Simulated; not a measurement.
**CH₅BGeO (SMILES O=C[BH][GeH3]): density, localisation and related maps**

Input file:

```
crystal:
  periodic: [false, false, false]
  atoms:
    - {symbol: O, position_ang: [0.029204, 2.199297, 0.167680]}
    - {symbol: C, position_ang: [-0.939754, 1.459839, 0.079667]}
    - {symbol: B, position_ang: [-0.352417, 0.191185, 0.714844]}
    - {symbol: Ge, position_ang: [0.719194, -1.157724, -0.413556]}
    - {symbol: H, position_ang: [-1.891284, 1.796754, -0.367528]}
    - {symbol: H, position_ang: [-0.418678, 0.093658, 1.903055]}
    - {symbol: H, position_ang: [2.094873, -1.452033, 0.205880]}
    - {symbol: H, position_ang: [-0.070322, -2.482634, -0.440937]}
    - {symbol: H, position_ang: [0.917684, -0.694644, -1.866206]}
basis:
  gaussian: {orbitals: def2-TZVPP}
hamiltonian: {xc: pbe0, dispersion: d4}
output: {orbitals: {seedname: orbitals}}
```

Run with:

```sh
dft run in.yaml --threads 2 --pin off --events-out ev --progress --plain --max-ram 4352MiB
```

Geometry: PBE0-D4/def2-TZVP.

Theory: RKS PBE0-D4/def2-TZVPP.

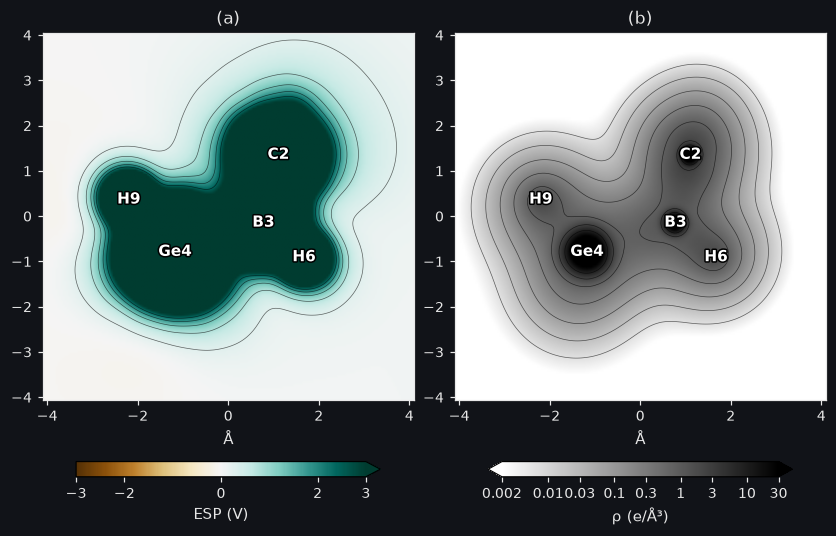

Figure 1. (a) molecular electrostatic potential; (b) electron density on the plane of atoms C2, B3 and Ge4.

Q: Interpret the plot.

A: Atoms in the plane: C, B, Ge and H. C–B (1.54 Å): the density is about 1.5 e/Å³ at the midpoint. Ge–B (2.06 Å): the density is about 0.76 e/Å³ at the midpoint. B–H (1.19 Å): ρ is about 1.3 e/Å³ halfway. Ge–H (1.54 Å): ρ at the midpoint is about 1.1 e/Å³. The potential has no marked negative region in this plane.

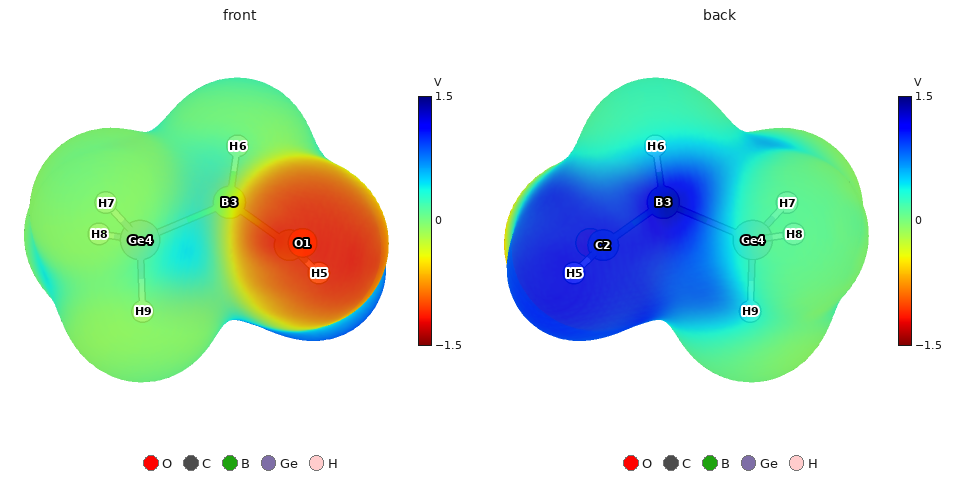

Figure 2. The electrostatic potential painted on the density surface at 0.001 e/bohr³, seen from the front and from behind; the colour scale runs from red (negative) to blue (positive).

Q: Where is the surface potential most negative and most positive?

A: The most negative region (about −1.1 V, or −25 kcal/mol for a unit charge) lies over O1, the most positive (about +1.2 V, or +28 kcal/mol for a unit charge) over B3. O1 is a likely acceptor of a hydrogen bond.

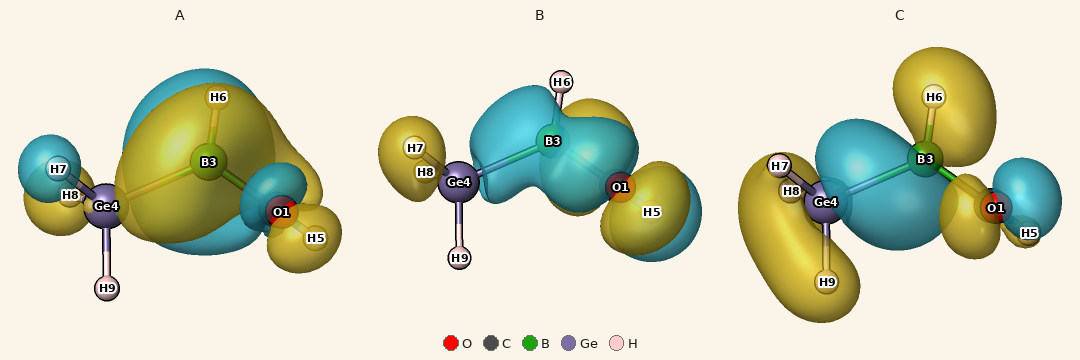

Figure 3. Three frontier orbitals at ±0.08 Å⁻³ᐟ² (yellow and cyan are the two phases), in no order.

Q: Order the three orbitals by energy and name them.

A: C is the HOMO−1 (−8.50 eV). It lies mainly on Ge4 (about 30 %), B3 (about 30 %), O1 (about 15 %) and H6 (about 10 %). B is the HOMO (−7.74 eV). By Hirshfeld shares it lies mainly on O1 (about 45 %), C2 (about 20 %), B3 (about 15 %), H5 (about 10 %) and Ge4 (about 5 %). A is the LUMO (−1.83 eV). It lies mainly on B3 (about 50 %), Ge4 (about 15 %), O1 (about 10 %), C2 (about 10 %) and H6 (about 5 %).

Q: What is the HOMO–LUMO gap?

A: 5.91 eV between the orbital energies.

Time and hardware: the PBE0-D4/def2-TZVPP single point behind this (9 atoms in its input) took 3.9 s of wall time on 2 threads of Arm Neoverse V1. The host was shared, so the time is rough. The program was a development build.
